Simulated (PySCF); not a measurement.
# C₆H₆ClNO: NMR shielding calculation

The run: NMR shielding calculation of C₆H₆ClNO, SMILES C=Cc1oc(Cl)nc1C. Method and program: GIAO PBE0/pcSseg-1 NMR shielding, non-relativistic, gas phase (PySCF 2.14.0).

The geometry comes from this level: GFN2-xTB. It belongs to a series of runs on one base structure; here: PBE0/pcSseg-1; level_shift 0.3. Figures and captions count atoms from 1; the log counts them from 0 in places.

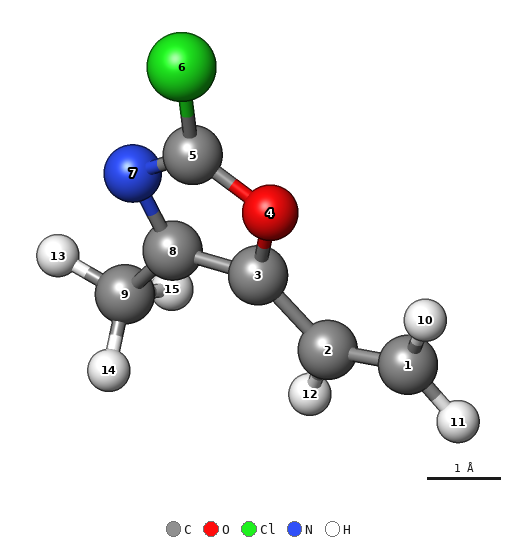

*The structure (ball-and-stick view, seen at a tilt; atoms are numbered from 1 in the order of the input).*

The input:
```
{"job": {"kind": "nmr", "xc": "PBE0", "basis": "pcSseg-1", "pop": true, "scf": {"level_shift": 0.3}}, "charge": 0, "multiplicity": 1}
C      2.370098    -1.262082    -0.132220
C      1.048075    -1.141436    -0.058087
C      0.352202     0.115739    -0.022680
O      1.029084     1.307159    -0.065515
C      0.069691     2.235945    -0.013994
Cl     0.518089     3.856744    -0.045002
N     -1.134521     1.773854     0.056936
C     -0.989595     0.411791     0.053292
C     -2.160659    -0.496227     0.124480
H      3.008115    -0.395810    -0.170091
H      2.847753    -2.225253    -0.156286
H      0.401787    -2.006702    -0.019474
H     -3.065069     0.101148     0.180551
H     -2.095432    -1.134425     1.004295
H     -2.204032    -1.132454    -0.758115
```

The first line tells a small driver script what to run in PySCF; the rest is the geometry in Å.

Launched with:
```bash
OMP_NUM_THREADS=1 python <driver script> task.json out
```

What the program printed:
```
final grid: 133432 points
cycle   1  E = -821.6041068234  dE =  1.866e+00  |g| = 8.022e-01  |ddm| = 3.790e+00
cycle   2  E = -821.6691159005  dE = -6.501e-02  |g| = 7.240e-01  |ddm| = 9.943e-01
cycle   3  E = -821.7558310685  dE = -8.672e-02  |g| = 1.844e-01  |ddm| = 3.431e-01
cycle   4  E = -821.7628999665  dE = -7.069e-03  |g| = 4.985e-02  |ddm| = 1.535e-01
cycle   5  E = -821.7633954804  dE = -4.955e-04  |g| = 8.500e-03  |ddm| = 4.466e-02
cycle   6  E = -821.7634184858  dE = -2.301e-05  |g| = 5.052e-03  |ddm| = 1.476e-02
cycle   7  E = -821.7634265375  dE = -8.052e-06  |g| = 1.334e-03  |ddm| = 5.948e-03
cycle   8  E = -821.7634278469  dE = -1.309e-06  |g| = 6.027e-04  |ddm| = 2.968e-03
cycle   9  E = -821.7634282285  dE = -3.816e-07  |g| = 3.250e-04  |ddm| = 1.490e-03
cycle  10  E = -821.7634283459  dE = -1.174e-07  |g| = 1.707e-04  |ddm| = 7.903e-04
cycle  11  E = -821.7634283824  dE = -3.643e-08  |g| = 9.115e-05  |ddm| = 4.238e-04
cycle  12  E = -821.7634283933  dE = -1.090e-08  |g| = 5.342e-05  |ddm| = 2.348e-04
cycle  13  E = -821.7634283967  dE = -3.412e-09  |g| = 3.137e-05  |ddm| = 1.261e-04
cycle  14  E = -821.7634283977  dE = -1.015e-09  |g| = 1.658e-05  |ddm| = 7.635e-05
cycle  15  E = -821.7634283980  dE = -3.101e-10  |g| = 1.102e-05  |ddm| = 3.904e-05
level shift removed, Fock matrix diagonalised once more
converged SCF energy = -821.7634283980

GIAO shielding tensors (ppm)
atom      isotropic    diamagn.    paramagn.     s11        s22        s33       span
  0 C       68.033     253.302    -185.269    -36.160     66.916    173.342    209.502
  1 C       58.860     253.986    -195.126    -58.744     73.109    162.214    220.958
  2 C       31.706     260.948    -229.242    -35.115     36.390     93.842    128.957
  3 O       16.097     401.952    -385.856   -107.152    -16.190    171.632    278.785
  4 C       32.989     254.871    -221.882    -39.407     53.488     84.885    124.292
  5 Cl     726.299    1144.683    -418.384    491.208    662.947   1024.743    533.535
  6 N      -37.494     332.356    -369.849   -204.516    -87.931    179.966    384.481
  7 C       42.683     261.410    -218.728    -25.009     32.075    120.982    145.990
  8 C      173.294     247.343     -74.050    162.902    165.684    191.294     28.392
  9 H       25.745      31.231      -5.486     23.218     23.605     30.411      7.193
 10 H       26.254      28.621      -2.366     24.251     25.044     29.468      5.217
 11 H       25.043      32.523      -7.480     22.317     23.648     29.164      6.847
 12 H       29.137      27.673       1.464     24.059     28.297     35.055     10.996
 13 H       29.385      29.435      -0.051     24.952     27.761     35.441     10.490
 14 H       29.383      29.406      -0.023     24.965     27.727     35.458     10.492
```

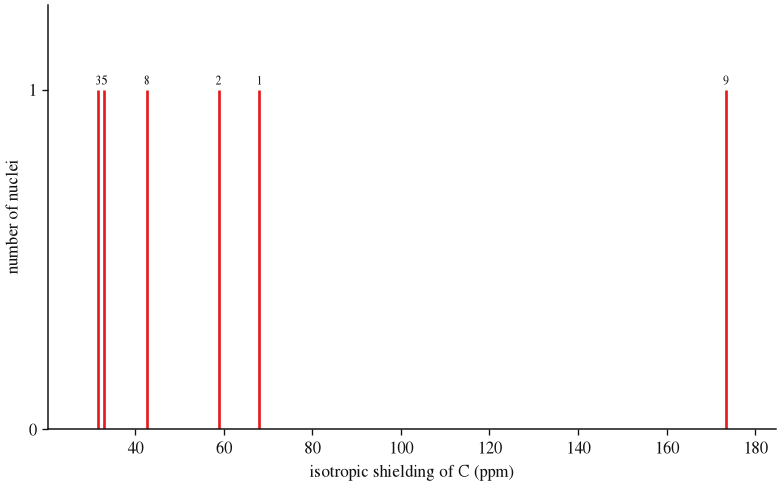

*Isotropic shieldings of the carbon nuclei in this fixed geometry, labelled by atom number; shielding grows to the right, so chemical shift grows to the left.*

The least shielded is C3 (31.7 ppm), the most shielded C9 (173.3 ppm).

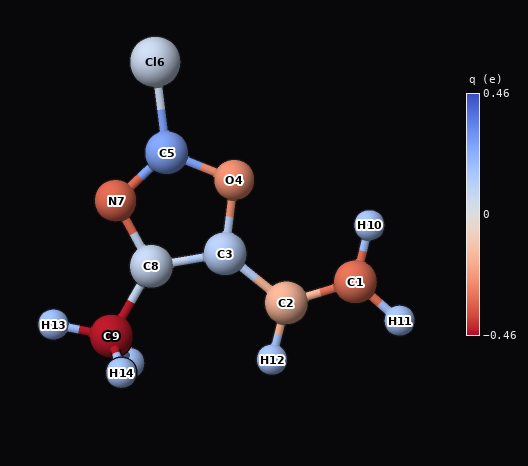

*IAO charges, as the colour of each atom (ball-and-stick view, seen on its broad side; atoms are numbered from 1 in the order of the input).*

By element: C −0.44 to +0.26, O −0.25, Cl +0.06, N −0.33 and H +0.16 to +0.17 e.

Results in brief:

- outcome: converged
- total energy: −821.763428 hartree
- HOMO: −6.45 eV
- LUMO: −1.31 eV
- dipole moment: 2.24 D
- isotropic shielding, C: 31.7 to 173.3 ppm
- isotropic shielding, O: 16.1 ppm
- isotropic shielding, Cl: 726.3 ppm
- isotropic shielding, N: −37.5 ppm
- isotropic shielding, H: 25.0 to 29.4 ppm
- hardware: 1 CPU thread, shared host
- wall time: 30 s
- peak memory: 0.95 GiB

Remarks:

Settings chosen away from the usual ones: PBE0/pcSseg-1; level_shift 0.3.

Hardware used: one thread of Arm Neoverse V2. The machine was shared with other jobs.
